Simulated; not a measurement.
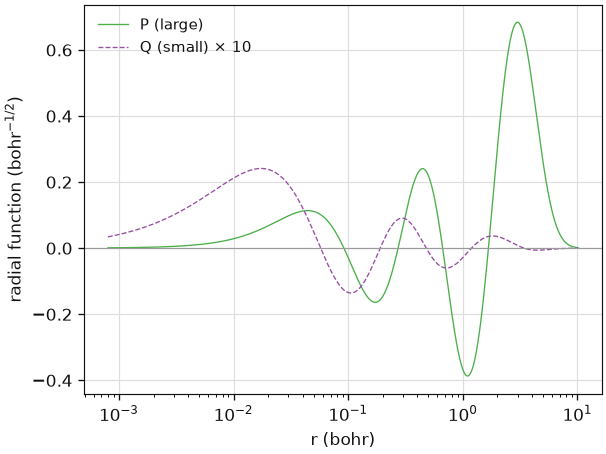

System: Eu⁴⁺ (Z = 63, 59 electrons), configuration [Kr] 4d10 4f5 5s2 5p5 6p1 (4f5/2: 5, 5p1/2: 2, 5p3/2: 3, 6p1/2: 1). Level of theory: Dirac Kohn-Sham, PBE, spin-unpolarised, spherical densities, point nucleus. Computed with the in-house radial solver.

The plot shows the large and small radial components of one occupied spinor.

**Which spinor (n, l, j) is it?**

It is 6p1/2. The spinor has κ = 1: the large component has l = 1 and 4 radial nodes (r = 0.0917, 0.272, 0.666 and 1.67 bohr), the small one has l = 0. The small component carries 0.0065 % of the norm; ⟨r⟩ = 3.16 bohr and the eigenvalue is −28.5 eV. The nodes of P give n − l − 1 and its extent picks the shell; Q has as many nodes as P for κ < 0 and one more for κ > 0.

Time and hardware: the run behind this took 0.18 s (wall time) on one thread (processor not recorded).
